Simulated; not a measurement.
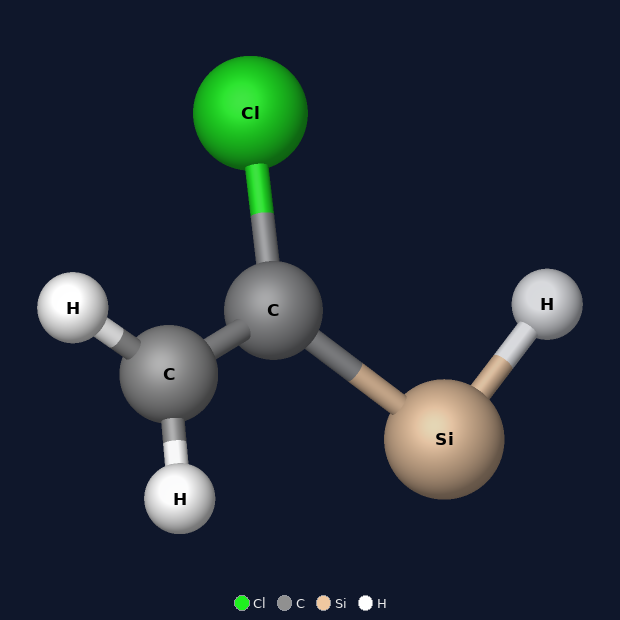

Every bond is drawn as one stick, whatever its order.

**What is the molecular formula?**

C2H3ClSi, 7 atoms: 2 carbon, 3 hydrogen, 1 chlorine and 1 silicon.

**Give the symmetry (Schoenflies symbol).**

C1.

**How many bonds of each kind are drawn?**

2 C–H, 1 C–Cl, 1 Si–H, 1 C–Si, 1 C–C. Sticks follow a distance rule.

**How many atoms are distinct by symmetry?**

7: 1 Cl, 1 C, 1 Si, 1 C, 1 H, 1 H, 1 H.

The parts below concern this one geometry. Atoms keep their numbers from picture to picture. The geometry was computed by an optimisation with PBE0-D4/def2-TZVP. No frequency run is at hand to confirm it as a minimum.

## Shape

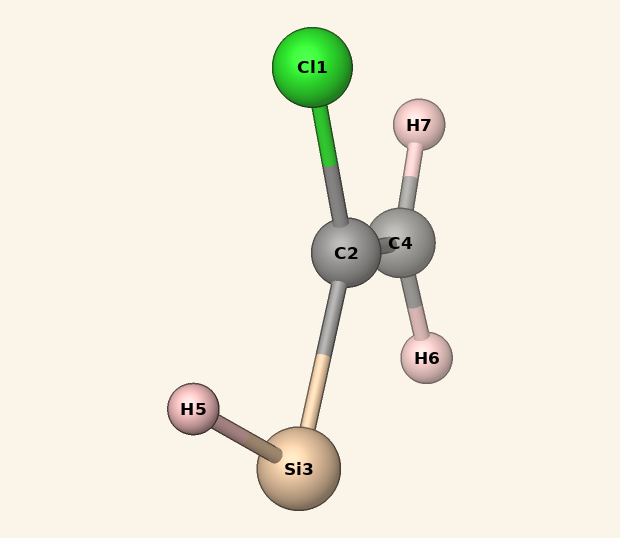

C4 lies behind C2. The molecule seen a little off the C2–C4 bond, C2 in front. Distant atoms are faded towards the background colour. No frequency run is at hand to confirm it as a minimum.

**What is the torsion angle Cl1–C2–C4–H6? The sign is positive where the front bond must turn clockwise to cover the back bond.**

178°, antiperiplanar (anti).

## Electronic properties

No frequency run is at hand to confirm it as a minimum. Properties computed with RKS PBE0-D4/def2-TZVPP.

Predict the main results.

- HOMO energy (Kohn–Sham orbital): −6.70 eV
- LUMO energy (Kohn–Sham orbital): −3.03 eV
- HOMO–LUMO gap: 3.67 eV
- dispersion correction: −15.0 kJ/mol

## Dipole moment

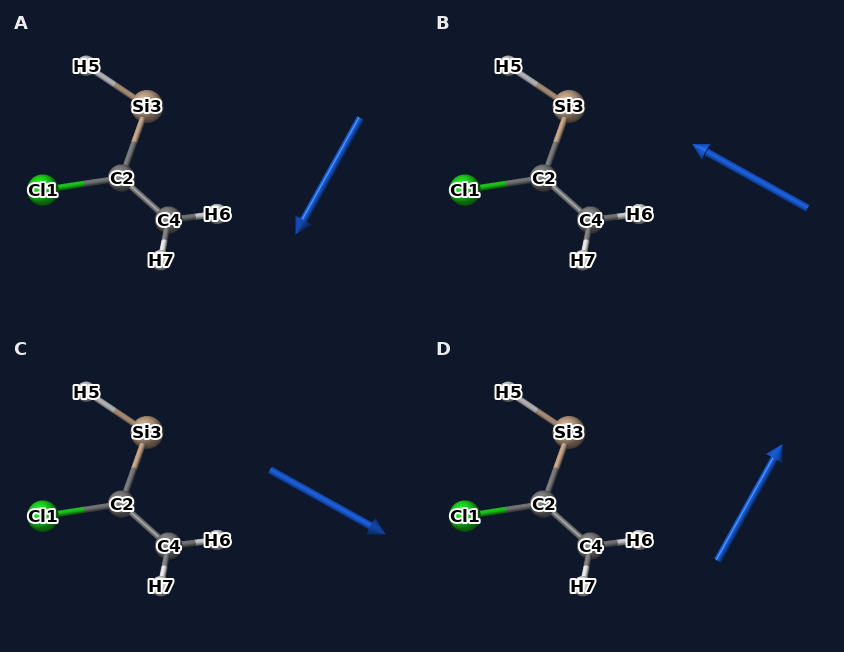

The same molecule four times, each with an arrow. No frequency run is at hand to confirm it as a minimum. Level of theory: RKS PBE0-D4/def2-TZVP.

**Which arrow points along the dipole moment, from the negative to the positive end?**

C. The dipole moment is 1.33 D; it points from the side of H5 to the side of H6 (the outermost atoms at the two ends).

## Charges

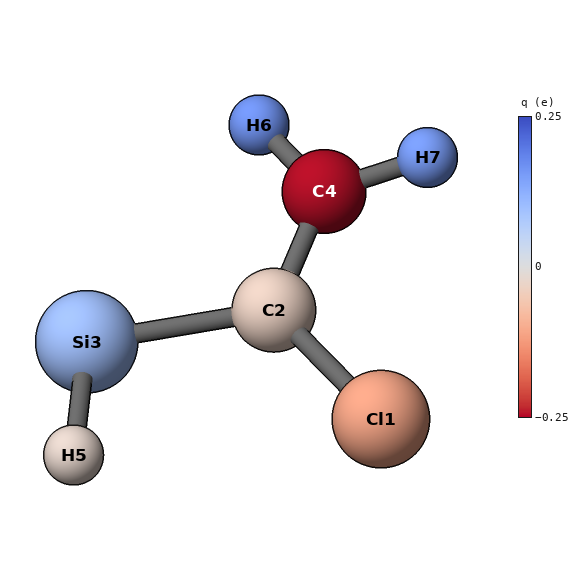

Atoms are coloured by their Mulliken charges. No frequency run is at hand to confirm it as a minimum. Method: RKS PBE0-D4/def2-TZVP.

**Which atom carries the highest charge (most positive or least negative)?**

H6 (0.16 e).

**And the lowest?**

C4 (−0.24 e).

Give the Mulliken charges atom by atom.

```csv
atom,value (e)
Cl1,−0.11
C2,−0.03
Si3,0.09
C4,−0.24
H5,−0.02
H6,0.16
H7,0.15
```

Mulliken values depend strongly on the basis set and can even reverse the polarity of a bond.

Wall-clock times with 7 atoms in the input: PBE0-D4/def2-TZVPP, 3.3 s; PBE0-D4/def2-TZVP, 76 s. They ran on 2 threads of Arm Neoverse V2. Launch command: `dft run in.yaml --threads 2 --pin off --events-out ev --progress --plain --max-ram 4352MiB`. This isn't a like-for-like benchmark. The hosts were shared with other jobs. The program was a development build.
